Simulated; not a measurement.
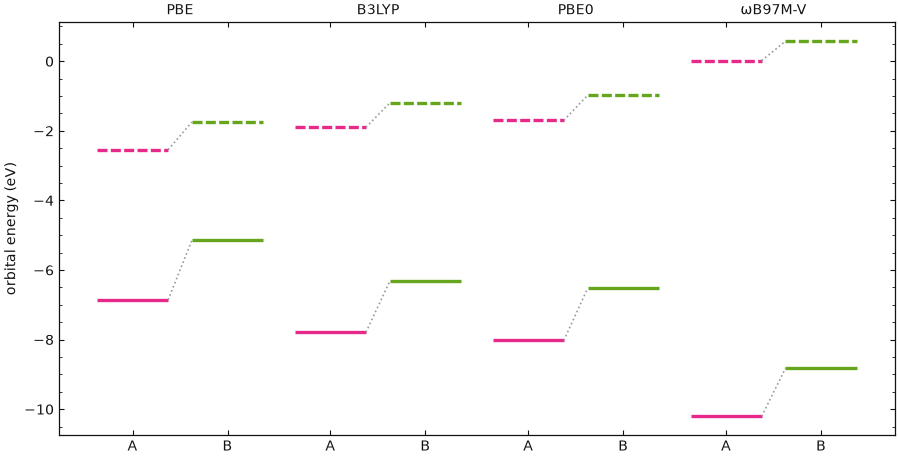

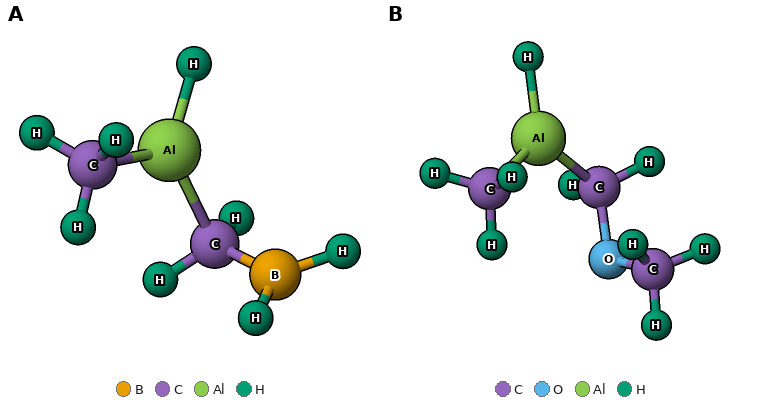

One change: A, C₂H₈AlB (SMILES B[CH2][AlH][CH3]), becomes B, C₃H₉AlO (SMILES CO[CH2][AlH][CH3]). BH₂ on C is replaced by CH₃O (bound through O). HOMO (solid) and LUMO (dashed) computed in def2-TZVPP at PBE0-D4/def2-TZVP geometries, both minima by their frequencies, gas phase. Empty levels above zero depend strongly on the basis.

Question: What does the change do to HOMO and LUMO?

Answer: PBE: the HOMO rises by 1.71 eV, the LUMO rises by 0.79 eV, and the separation goes from 4.31 to 3.40 eV. B3LYP: the HOMO rises by 1.46 eV, the LUMO rises by 0.70 eV, and the separation goes from 5.89 to 5.13 eV. PBE0: the HOMO rises by 1.49 eV, the LUMO rises by 0.72 eV, and the separation goes from 6.32 to 5.55 eV. ωB97M-V: the HOMO rises by 1.38 eV, the LUMO rises by 0.56 eV, and the separation goes from 10.22 to 9.40 eV.

Question: Do the functionals agree on the effect?

Answer: They agree on the direction for both levels; the HOMO shift lies between 1.38 and 1.71 eV and the LUMO shift between 0.56 and 0.79 eV, while the separations themselves differ by up to 6.0 eV between functionals.

Known limits of this run: one conformer of each flexible molecule.
